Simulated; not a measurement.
# HF/3-21G run of C5H12O (SMILES CCC(O)CC)

What is the energy change on altering one bond length of C5H12O at HF/3-21G? 

Program for the calculation: unnamed code.

43 further runs of the same task are left out: 43 set aside as unsound or not needed. Runs told in other sessions of the task aren't counted.

### Step 1. The molecule

C5H12O has 18 atoms, charge 0, and is taken as a singlet. As SMILES, `CCC(O)CC`. The coordinates come from a PBE0-D4/def2-TZVP relaxation. This is one conformer, not always the lowest.

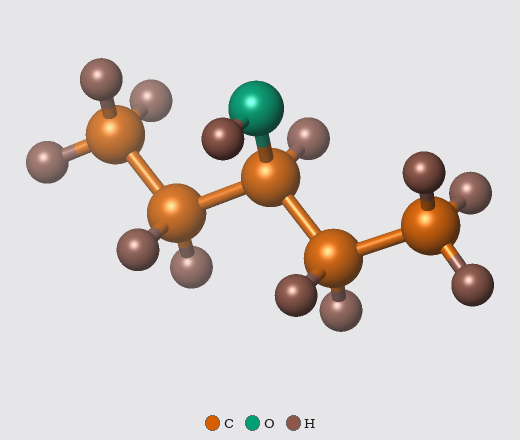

Viewed from a chosen angle; carbon orange, oxygen teal, hydrogen brown.

### Step 2. A single-point energy at HF/3-21G

Contents of input.yaml:

```yaml
crystal:
  periodic: [false, false, false]
  atoms:
    - {symbol: C, position_ang: [-1.248890, 2.220420, 0.171770]}
    - {symbol: C, position_ang: [-0.896230, 0.831010, 0.670570]}
    - {symbol: C, position_ang: [0.052150, 0.081390, -0.252810]}
    - {symbol: O, position_ang: [1.267810, 0.792200, -0.433460]}
    - {symbol: C, position_ang: [0.307300, -1.342000, 0.219210]}
    - {symbol: C, position_ang: [1.169840, -2.147090, -0.735510]}
    - {symbol: H, position_ang: [-0.349600, 2.820400, 0.022470]}
    - {symbol: H, position_ang: [-1.772970, 2.169380, -0.786670]}
    - {symbol: H, position_ang: [-1.896770, 2.744200, 0.877920]}
    - {symbol: H, position_ang: [-0.433970, 0.892690, 1.665330]}
    - {symbol: H, position_ang: [-1.805630, 0.233590, 0.796870]}
    - {symbol: H, position_ang: [-0.388620, 0.045860, -1.257010]}
    - {symbol: H, position_ang: [1.700810, 0.853870, 0.423850]}
    - {symbol: H, position_ang: [-0.657490, -1.839360, 0.366490]}
    - {symbol: H, position_ang: [0.779800, -1.298490, 1.210110]}
    - {symbol: H, position_ang: [0.678420, -2.257830, -1.706140]}
    - {symbol: H, position_ang: [2.127200, -1.652050, -0.906990]}
    - {symbol: H, position_ang: [1.366830, -3.148200, -0.346000]}
basis:
  gaussian: {orbitals: 3-21G.json}
total_charge: 0
hamiltonian: {xc: hf}
output: {orbitals: {seedname: orbitals}}
accuracy: high
```

The basis set 3-21G is read from a file made from the Basis Set Exchange's data (not shown).

On the command line:

```bash
$ dft run input.yaml --threads 1 --pin off --max-ram 3480MiB --events-out events.jsonl --progress --plain --runs-dir runs
```

What it wrote:

```text
Warning: RAYON_NUM_THREADS=1 ignored (pool sized by the plan → 1); use --threads N
Functional definition: HF
  name "HF"
  exchange = exact_x
  correlation = 0
1962 factors; integrals over basis functions are off by at most 1.4e-8 eV
mean field evaluation 1: about -7335.1315 eV, gradient 3.4e1 eV
mean field evaluation 2: about -7335.7817 eV, gradient 3.4e1 eV
mean field evaluation 4: about -7338.5305 eV, gradient 3.4e0 eV
mean field evaluation 8: about -7338.5587 eV, gradient 1.3e-1 eV
mean field evaluation 16: about -7338.5587 eV, gradient 2.9e-8 eV
mean field -7338.55874027 eV, -269.6870594512 hartree, gradient 2.9e-8 eV, S^2 0.000000; 0 other end points of the search recorded, 0 dependent functions left out
reference -7338.55874027 eV, -269.6870594512 hartree; 25, 25 occupied and 53, 53 virtual orbitals, 1962 factors
Total energy: -7338.55874027 eV, -269.6870594512 hartree
```

Run time: 1.7 s. Hardware: 1 thread of AMD EPYC 7R43 (Zen 3), shared host; peak memory 0.23 GiB.

### Step 3. The distorted shape, same level

Contents of job.yaml:

```yaml
crystal:
  periodic: [false, false, false]
  atoms:
    - symbol: C
      position_ang: [-1.533384, 2.445290, 0.448764]
    - symbol: C
      position_ang: [-1.180724, 1.055880, 0.947564]
    - symbol: C
      position_ang: [0.052150, 0.081390, -0.252810]
    - symbol: O
      position_ang: [1.267810, 0.792200, -0.433460]
    - symbol: C
      position_ang: [0.307300, -1.342000, 0.219210]
    - symbol: C
      position_ang: [1.169840, -2.147090, -0.735510]
    - symbol: H
      position_ang: [-0.634094, 3.045270, 0.299464]
    - symbol: H
      position_ang: [-2.057464, 2.394250, -0.509676]
    - symbol: H
      position_ang: [-2.181264, 2.969070, 1.154914]
    - symbol: H
      position_ang: [-0.718464, 1.117560, 1.942324]
    - symbol: H
      position_ang: [-2.090124, 0.458460, 1.073864]
    - symbol: H
      position_ang: [-0.388620, 0.045860, -1.257010]
    - symbol: H
      position_ang: [1.700810, 0.853870, 0.423850]
    - symbol: H
      position_ang: [-0.657490, -1.839360, 0.366490]
    - symbol: H
      position_ang: [0.779800, -1.298490, 1.210110]
    - symbol: H
      position_ang: [0.678420, -2.257830, -1.706140]
    - symbol: H
      position_ang: [2.127200, -1.652050, -0.906990]
    - symbol: H
      position_ang: [1.366830, -3.148200, -0.346000]
basis:
  gaussian: {orbitals: 3-21G.json}
accuracy: high
hamiltonian: {xc: hf}
output: {orbitals: {seedname: orbitals}}
```

The basis set 3-21G is read from a file made from the Basis Set Exchange's data (not shown).

On the command line:

```bash
$ dft run job.yaml --threads 1 --pin off --max-ram 3480MiB --events-out events.jsonl --progress --plain --runs-dir runs
```

What it wrote:

```text
Warning: RAYON_NUM_THREADS=1 ignored (pool sized by the plan → 1); use --threads N
[... 4 set-up lines as earlier in the session ...]
1950 factors; integrals over basis functions are off by at most 1.7e-8 eV
mean field evaluation 1: about -7333.7726 eV, gradient 3.4e1 eV
mean field evaluation 2: about -7334.3564 eV, gradient 3.4e1 eV
mean field evaluation 4: about -7337.0715 eV, gradient 3.5e0 eV
mean field evaluation 8: about -7337.1061 eV, gradient 1.8e-1 eV
mean field evaluation 16: about -7337.1063 eV, gradient 3.3e-8 eV
mean field -7337.10631111 eV, -269.6336836639 hartree, gradient 3.3e-8 eV, S^2 0.000000; 0 other end points of the search recorded, 0 dependent functions left out
reference -7337.10631111 eV, -269.6336836639 hartree; 25, 25 occupied and 53, 53 virtual orbitals, 1950 factors
Total energy: -7337.10631111 eV, -269.6336836639 hartree
```

It took 1.7 s on 1 thread of AMD EPYC 7R43 (Zen 3), shared host; peak memory 0.23 GiB.

### Step 4. Summary of results

At HF/3-21G:

```
                                                         quantity          value
                                        first shape: total energy  -269.68706 Eh
                                         first shape: HOMO energy      -11.30 eV
                                         first shape: LUMO energy        6.70 eV
                                       first shape: HOMO–LUMO gap       18.00 eV
                                    distorted shape: total energy  -269.63368 Eh
                                     distorted shape: HOMO energy       -9.78 eV
                                     distorted shape: LUMO energy        6.34 eV
                                   distorted shape: HOMO–LUMO gap       16.12 eV
energy change with the C2–C3 bond stretched from 1.521 to 1.978 Å       1.452 eV
```

In words: With the C2–C3 bond stretched from 1.521 to 1.978 Å the energy rises by 1.45 eV (140 kJ/mol). The first shape isn't relaxed at this level, so the change isn't measured from a minimum.
